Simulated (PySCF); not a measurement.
**C5H10N (doublet): density, localisation and related maps**

```xyz
16

C     0.3881    1.3885   -0.2001
C    -0.0541   -0.0725   -0.0266
C    -1.1052   -0.4297   -1.0846
C    -0.6409   -0.2800    1.3768
C     1.0870   -1.0107   -0.1550
N     2.2995   -0.7667   -0.1188
H     0.8086    1.5381   -1.1913
H    -0.4625    2.0551   -0.0728
H     1.1487    1.6367    0.5351
H    -0.6942   -0.3071   -2.0844
H    -1.9711    0.2209   -0.9843
H    -1.4301   -1.4613   -0.9689
H     0.0985   -0.0372    2.1369
H    -1.5065    0.3645    1.5135
H    -0.9504   -1.3138    1.5133
H     2.9771   -1.5160   -0.2002
```

Geometry: GFN2-xTB.

Method: UKS B3LYP, pcH-1 on C H N, non-relativistic, mean-field spin-orbit, GIAO in PySCF 2.14.0, density-fitted response routines.

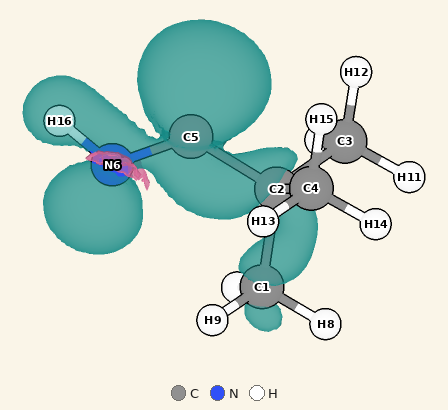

Figure 1. Isosurfaces of the spin density at +0.015 (teal) and −0.015 e/Å³ (pink), seen from one side.

### Describe the spin distribution.

The unpaired spin (1 electron) lies mostly on C5 (about 0.6), N6 (about 0.2) and C2 (about 0.1), in electrons by Hirshfeld's partition.

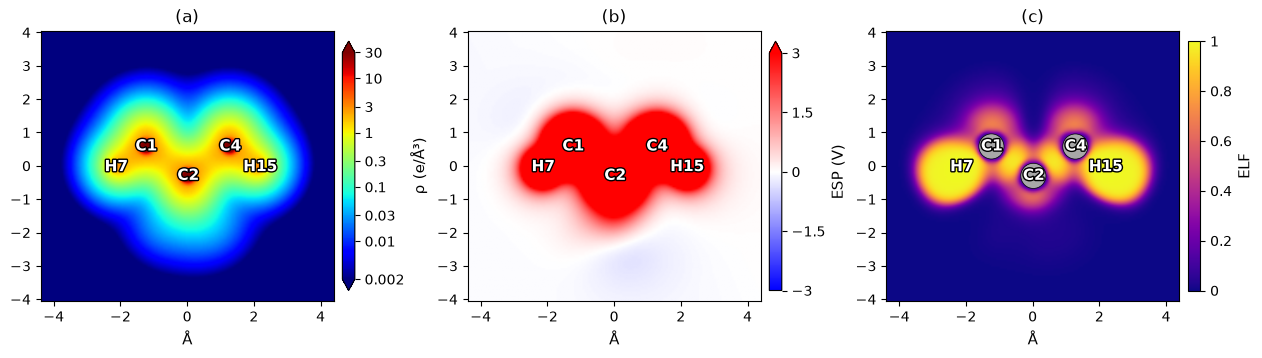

Figure 2. (a) electron density; (b) molecular electrostatic potential; (c) electron localisation function on the plane of atoms C2, C4 and H15. Grey discs cover the atomic cores in the ELF map.

### What do the fields say about this system?

- The section cuts through C and H sites.
- C–C (1.54 Å): the density is about 1.6 e/Å³ at the midpoint; the ELF peaks at about 0.95 between the atoms; localised, covalent bonding.
- C–H (1.09 Å): ρ is about 2 e/Å³ halfway; the ELF climbs to about 1 towards the hydrogen, as it does in any bond to H; a covalent bond by its length.
- In this plane, outside the dense part of the molecule, the potential is most negative (−0.3 V) near H12, which lies off the plane.

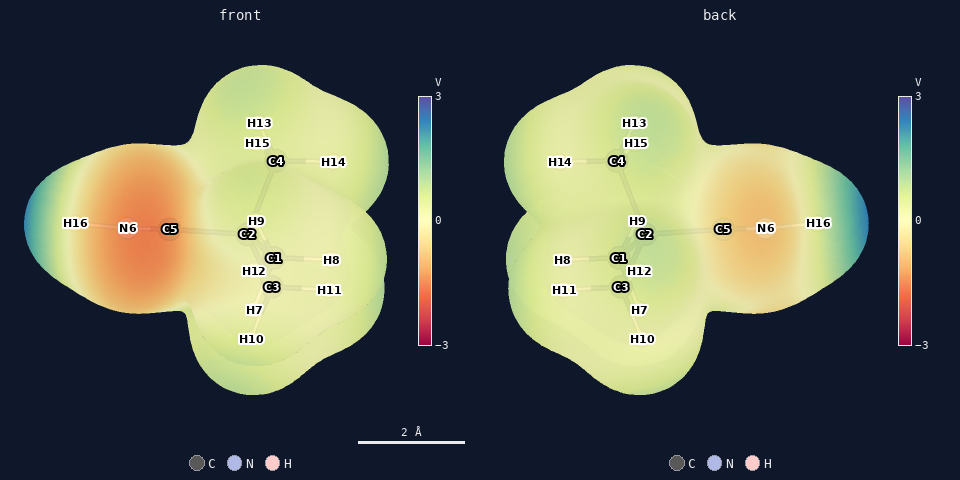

Figure 3. The electrostatic potential painted on the density surface at 0.004 e/bohr³, seen from the front and from behind; red is negative and blue positive.

### Which sites attract a positive test charge, and which a negative one?

A positive charge is drawn to the negative regions and a negative charge to the positive ones. The most negative region (about −1.6 V, or −37 kcal/mol for a unit charge) lies over N6, the most positive (about +2.3 V, or +53 kcal/mol for a unit charge) over H16. N6 is a likely acceptor of a hydrogen bond.

Time and hardware: the PySCF run behind this (16 atoms in its input) took 38 s of wall time on one thread of AMD EPYC 7B13, with a peak memory of 1 GiB. The host was shared with other jobs.
